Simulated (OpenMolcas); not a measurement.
# SiF₃: single-point calculation (part 1 of 2)

- system: SiF₃, multiplicity 2
- method: CASPT2/ANO-RCC-VDZ, DKH2 (OpenMolcas 26.06)

The geometry comes from this level: PBE0-D4/def2-TZVP.

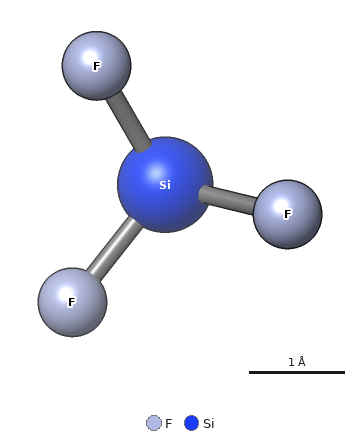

The structure (ball-and-stick view, seen at a tilt). Bond lengths as drawn: F–Si 1.58 Å.

## The input
```
* F3Si CASPT2
&gateway
coord=mol.xyz
basis=ANO-RCC-VDZ
group=NoSym
ricd
&seward
&rasscf
fileorb=$CurrDir/step2.RasOrb
spin=2
nactel=5 0 0
inactive=18
ras2=5
orblisting=Few
&caspt2
ipea=0
sig2=0.3
focktype=G2
```

## File mol.xyz
```
4

F      0.784850    -0.507040     1.151700
Si    -0.282750     0.213060     0.234280
F     -0.994260    -0.892250    -0.644340
F      0.492160     1.186230    -0.741640
```

Command:
```bash
export MOLCAS_MEM=1860
pymolcas step9.input > step9.log
```

## What the program printed
```
--- Start Module: gateway ---

                                              &GATEWAY

                       available to each process: 1.9 GB of memory, 1 thread

++    Symmetry information:
      ---------------------

                    Character Table for C1

                             E
                    a        1  x, y, xy, Rz, z, xz, Ry, yz, Rx, I
--

++    Basis set information:
      ----------------------

      Basis set label: F.ANO-RCC...3S2P.

      Electronic valence basis set:
      ------------------
      Associated Effective Charge   9.000000 au
      Associated Actual Charge      9.000000 au
      Nuclear Model: Point charge

      Shell  nPrim  nBasis  Cartesian Spherical Contaminant
         s      14       3        X
         p       9       2        X

      Basis set label: SI.ANO-RCC...4S3P.

      Electronic valence basis set:
      ------------------
      Associated Effective Charge  14.000000 au
      Associated Actual Charge     14.000000 au
      Nuclear Model: Point charge

      Shell  nPrim  nBasis  Cartesian Spherical Contaminant
         s      17       4        X
         p      12       3        X

      Basis set label: F.ANO-RCC...3S2P.

      Electronic valence basis set:
      ------------------
      Associated Effective Charge   9.000000 au
      Associated Actual Charge      9.000000 au
      Nuclear Model: Point charge

      Shell  nPrim  nBasis  Cartesian Spherical Contaminant
         s      14       3        X
         p       9       2        X
--

++    Molecular structure info:
      -------------------------

                    ************************************************
                    **** Cartesian Coordinates / bohr, angstrom ****
                    ************************************************

     Center  Label                x              y              z                     x              y              z
        1      F1               1.483152      -0.958167       2.176398              0.784850      -0.507040       1.151700
        2      SI2             -0.534320       0.402625       0.442725             -0.282750       0.213060       0.234280
        3      F3              -1.878879      -1.686108      -1.217626             -0.994260      -0.892250      -0.644340
        4      F4               0.930048       2.241650      -1.401496              0.492160       1.186230      -0.741640

                    ***************************************
                    *    InterNuclear Distances / bohr    *
                    ***************************************

               1 F1            2 SI2           3 F3            4 F4
    1 F1       0.000000
    2 SI2      2.987903        0.000000
    3 F3       4.832447        2.987877        0.000000
    4 F4       4.831778        2.987899        4.832304        0.000000

                    *******************************************
                    *    InterNuclear Distances / angstrom    *
                    *******************************************

               1 F1            2 SI2           3 F3            4 F4
    1 F1       0.000000
    2 SI2      1.581130        0.000000
    3 F3       2.557221        1.581117        0.000000
    4 F4       2.556867        1.581128        2.557145        0.000000

                    **************************************
                    *    Valence Bond Angles / degree    *
                    **************************************
                          Atom centers                 Phi
                      1 F1       2 SI2      3 F3       107.93
                      1 F1       2 SI2      4 F4       107.91
                      3 F3       2 SI2      4 F4       107.93
--

            Nuclear Potential Energy            176.79845118 au

--- Stop Module: gateway /rc=_RC_ALL_IS_WELL_ ---
--- Module gateway spent 1 second ---

--- Start Module: seward ---

                                              &SEWARD

                       available to each process: 1.9 GB of memory, 1 thread

               SEWARD will generate:
                  Multipole Moment integrals up to order  2
                  Kinetic Energy integrals
                  Nuclear Attraction integrals (point charge)
                  One-Electron Hamiltonian integrals
                  Velocity integrals
                  Relativistic Douglas-Kroll-Hess integrals:
                    - Parametrization         : EXP
                    - DKH order of Hamiltonian: 2
                    - DKH order of Properties : 0
                         - multipole moment operators
                         - electric potential operators
                         - contact operators
                  Orbital angular momentum around ( -0.0565   0.0425   0.0468 )
                  Velocity quadrupole around ( -0.0565   0.0425   0.0468 )
                  Atomic mean-field integrals
                  RI decomposed two-electron repulsion integrals stored Cholesky style
                   - acCD auxiliary basis
                   - CD Threshold:   1.00E-04

                   Integrals are discarded if absolute value <: 1.00E-14
                   Integral cutoff threshold is set to       <: 1.00E-16

            Nuclear Potential Energy            176.79845118 au

      Basis set specifications :
      Symmetry species         a
      Basis functions           40

--- Stop Module: seward /rc=_RC_ALL_IS_WELL_ ---
--- Module seward spent 2 seconds ---

--- Start Module: rasscf ---

                                              &RASSCF

                       available to each process: 1.9 GB of memory, 1 thread

      Header of the ONEINT file:
      --------------------------

      OrdInt status: non-squared

      Cartesian coordinates in angstrom:
      -----------------------------------------------------
      No.  Label        X            Y            Z
      -----------------------------------------------------
       1   F1         0.78485000  -0.50704000   1.15170000
       2   SI2       -0.28275000   0.21306000   0.23428000
       3   F3        -0.99426000  -0.89225000  -0.64434000
       4   F4         0.49216000   1.18623000  -0.74164000
      -----------------------------------------------------
      Nuclear repulsion energy =  176.79845118

++    Wave function specifications:
      -----------------------------

      Number of closed shell electrons          36
      Number of electrons in active shells       5
      Max number of holes in RAS1 space          0
      Max nr of electrons in RAS3 space          0
      Number of inactive orbitals               18
      Number of active orbitals                  5
      Number of secondary orbitals              17
      Spin quantum number                      0.5
      State symmetry                             1
--

++    Orbital specifications:
      -----------------------

      Symmetry species                           1
                                                 a
      Frozen orbitals                            0
      Inactive orbitals                         18
      Active orbitals                            5
      RAS1 orbitals                              0
      RAS2 orbitals                              5
      RAS3 orbitals                              0
      Secondary orbitals                        17
      Deleted orbitals                           0
      Number of basis functions                 40
--

++    CI expansion specifications:
      ----------------------------

      Number of CSFs                            75
      Number of determinants                   100
      Number of root(s) required                 1
      Root chosen for geometry opt.              1
      CI root used                               1

      highest root included in the CI            1
      max. size of the explicit Hamiltonian     75
--

++    Optimization specifications:
      ----------------------------

      RASSCF algorithm: LK RI/DF
      Maximum number of macro iterations       200
      Maximum number of SX iterations          100
      Threshold for RASSCF energy            1.000E-08
      Threshold for max MO rotation          1.000E-01
      Threshold for max BLB element          1.000E-04
      Level shift parameter                  5.000E-01
      Make Quasi-Newton update
--

      The MO-coefficients are taken from the file:
      step2.RasOrb
      Title: RASSCF average (pseudo-natural) orbitals

      Total molecular charge    0.00

      ************************************************************************************************************************
      *                                            Wave function control section                                             *
      ************************************************************************************************************************

                                         RASSCF iterations: Energy and convergence statistics
                                         ----------------------------------------------------

          iter iter root      energy       change     param      element    value   shift minimum  type update hh:mm:ss
 Nr of preliminary CI iterations:   1
        1   1    5    1  -588.23905638    0.00E+00   5.75E-05    9  39 1  2.98E-05   0.10   0.00    SX    NO    0:00:00
        2   1    4    1  -588.23905638    1.85E-09   4.05E-05    9  39 1 -1.80E-05   0.10   0.00    SX    NO    0:00:00
        3   1    4    1  -588.23905638   -1.84E-09   3.32E-05    9  39 1  1.19E-05   0.10   0.00    SX    NO    0:00:00
        4   1    4    1  -588.23905638   -8.47E-10   2.71E-05    9  39 1 -7.27E-06   0.10   0.00    SX    NO    0:00:00
      Convergence after  4 iterations
        5   1    4    1  -588.23905639   -6.59E-09   2.71E-05    9  39 1  4.76E-06   0.10   0.00    SX    NO    0:00:00

      ************************************************************************************************************************
                                                      Wave function printout:
                       occupation of active orbitals, and spin coupling of open shells (u,d: Spin up or down)
      ************************************************************************************************************************

      Note: transformation to natural orbitals
      has been made, which may change the order of the CSFs.

      printout of CI-coefficients larger than  0.05 for root  1
      energy=    -588.239056
      conf/sym  11111     Coeff  Weight
             1  22u00  -0.99150 0.98307
            33  20u02  -0.05159 0.00266
            36  uduud   0.06749 0.00455

      Natural orbitals and occupation numbers for root  1
      sym 1:   1.985796   1.981655   1.001202   0.013359   0.017988

      ************************************************************************************************************************
      *                                                    Final results                                                     *
      ************************************************************************************************************************

++    Final optimization conditions:
      ------------------------------

      Average CI energy                            -588.23905639
      RASSCF energy for state  1                   -588.23905639
      Super-CI energy                                -0.00000000
      RASSCF energy change                           -0.00000001
      Max change in MO coefficients              -3.042E-05
      Max non-diagonal density matrix element     2.712E-05
      Maximum BLB matrix element                  4.762E-06
      (orbital pair   9,  39 in symmetry   1)
      Norm of electronic gradient            1.458E-05
--

      Final state energy(ies):
      ------------------------

::    RASSCF root number  1 Total energy:   -588.23905639

++    Molecular orbitals:
      -------------------

      Pseudonatural active orbitals and approximate occupation numbers

      Molecular orbitals for symmetry species 1: a

      Orbital                 1         2         3         4         5         6         7         8         9        10
      Energy           -69.1746  -26.3501  -26.3500  -26.3384   -6.3820   -4.4609   -4.4608   -4.4578   -1.6613   -1.5489
      Occ. No.           2.0000    2.0000    2.0000    2.0000    2.0000    2.0000    2.0000    2.0000    2.0000    2.0000

     1 F1     1s         0.0000   -0.5100   -0.8602    0.0003    0.0002   -0.0003    0.0002   -0.0002    0.0007   -0.0029
     2 F1     2s         0.0000    0.0017    0.0027    0.0000   -0.0012    0.0045   -0.0025    0.0016   -0.0621   -0.7081
     3 F1     3s         0.0000    0.0003    0.0004    0.0000    0.0001    0.0001    0.0000   -0.0002    0.0027   -0.0166
     4 F1     2px       -0.0000   -0.0005   -0.0006    0.0000    0.0023   -0.0046    0.0029   -0.0015   -0.0131   -0.1002
     5 F1     3px       -0.0000   -0.0003   -0.0004    0.0000   -0.0005    0.0003   -0.0003    0.0004   -0.0023   -0.0010
     6 F1     2py        0.0000    0.0001    0.0005    0.0000   -0.0018    0.0032   -0.0016    0.0011    0.0085    0.0524
     7 F1     3py        0.0000    0.0001    0.0003    0.0000    0.0003   -0.0003    0.0001   -0.0002    0.0038   -0.0006
     8 F1     2pz       -0.0000   -0.0004   -0.0004   -0.0000    0.0019   -0.0039    0.0021   -0.0019   -0.0081   -0.0780
     9 F1     3pz       -0.0000   -0.0003   -0.0003   -0.0000   -0.0003    0.0003   -0.0002    0.0004   -0.0048   -0.0003
    10 SI2    1s         1.0000    0.0000   -0.0000    0.0000   -0.0001    0.0000    0.0000   -0.0001    0.0030    0.0000
    11 SI2    2s        -0.0002    0.0001   -0.0002    0.0001   -0.9996    0.0000    0.0001   -0.0078    0.0346    0.0003
    12 SI2    3s         0.0004   -0.0001    0.0003    0.0002    0.0162   -0.0000   -0.0013    0.0029   -0.0567    0.0005
    13 SI2    4s         0.0001    0.0000   -0.0002   -0.0000    0.0034    0.0000    0.0004   -0.0011    0.0256   -0.0001
    14 SI2    2px        0.0000   -0.0001   -0.0000   -0.0000   -0.0052    0.6964    0.2594    0.6685    0.0189    0.0179
    15 SI2    3px       -0.0000    0.0003    0.0001   -0.0001   -0.0003    0.0007   -0.0001   -0.0002   -0.0245    0.0147
    16 SI2    4px        0.0000   -0.0001    0.0000   -0.0001    0.0004   -0.0008   -0.0001    0.0001    0.0179   -0.0006
    17 SI2    2py       -0.0000   -0.0000    0.0001    0.0000    0.0034    0.1545    0.8554   -0.4933    0.0226    0.0036
    18 SI2    3py        0.0000    0.0002   -0.0003   -0.0000    0.0009    0.0001    0.0003   -0.0002   -0.0249    0.0031
    19 SI2    4py       -0.0000   -0.0000    0.0001   -0.0001   -0.0007   -0.0002   -0.0007    0.0002    0.0202   -0.0002
    20 SI2    2pz       -0.0000   -0.0001   -0.0000    0.0000    0.0044    0.6997   -0.4471   -0.5563   -0.0236    0.0180
    21 SI2    3pz        0.0000    0.0003    0.0001    0.0001    0.0001    0.0007    0.0000    0.0002    0.0296    0.0150
    22 SI2    4pz       -0.0000   -0.0001   -0.0000    0.0001   -0.0003   -0.0008    0.0003   -0.0001   -0.0220   -0.0007
    23 F3     1s         0.0000    0.8602   -0.5101    0.0003    0.0002    0.0003    0.0002   -0.0002    0.0007    0.0028
    24 F3     2s         0.0000   -0.0028    0.0016    0.0000   -0.0012   -0.0046   -0.0025    0.0016   -0.0619    0.6909
    25 F3     3s         0.0000   -0.0005    0.0002    0.0000    0.0001   -0.0001    0.0000   -0.0002    0.0027    0.0162
    26 F3     2px        0.0000   -0.0004    0.0001    0.0000   -0.0014   -0.0030   -0.0016    0.0016    0.0057   -0.0610
    27 F3     3px        0.0000   -0.0003    0.0001    0.0000    0.0003    0.0002    0.0002   -0.0003    0.0038   -0.0004
    28 F3     2py        0.0000   -0.0006    0.0005    0.0000   -0.0026   -0.0048   -0.0025    0.0018    0.0125   -0.0850
    29 F3     3py        0.0000   -0.0004    0.0003    0.0000    0.0004    0.0004    0.0002   -0.0004    0.0051    0.0003
    30 F3     2pz        0.0000   -0.0006    0.0002   -0.0000   -0.0018   -0.0038   -0.0024    0.0012    0.0109   -0.0841
    31 F3     3pz        0.0000   -0.0003    0.0001   -0.0000    0.0004    0.0002    0.0002   -0.0003    0.0014   -0.0011
    32 F4     1s         0.0000   -0.0001    0.0004    1.0000    0.0002   -0.0000   -0.0003   -0.0002   -0.0001   -0.0000
    33 F4     2s         0.0000    0.0000   -0.0001   -0.0029   -0.0004    0.0000    0.0043    0.0011   -0.9537    0.0014
    34 F4     3s         0.0000    0.0000   -0.0001   -0.0005    0.0002    0.0000    0.0000   -0.0003   -0.0228    0.0000
    35 F4     2px        0.0000   -0.0002    0.0001   -0.0003    0.0001    0.0000   -0.0021   -0.0001    0.0663   -0.0176
    36 F4     3px       -0.0000   -0.0001   -0.0000    0.0003   -0.0004   -0.0001    0.0003    0.0003   -0.0022   -0.0015
    37 F4     2py        0.0000   -0.0001    0.0003   -0.0004   -0.0001   -0.0000   -0.0026   -0.0008    0.0859   -0.0035
    38 F4     3py       -0.0000   -0.0000    0.0001    0.0005   -0.0004   -0.0000    0.0004    0.0005   -0.0025   -0.0003
    39 F4     2pz       -0.0000   -0.0001   -0.0002    0.0004   -0.0001    0.0001    0.0026    0.0002   -0.0841   -0.0180
    40 F4     3pz        0.0000   -0.0001   -0.0000   -0.0004    0.0004   -0.0001   -0.0004   -0.0004    0.0027   -0.0015
```

Timing: the OpenMolcas run behind this (4 atoms in its input) took 6.9 s of wall time on one thread of AMD EPYC 7R43 (Zen 3). The host was shared with other jobs, which can slow a run.
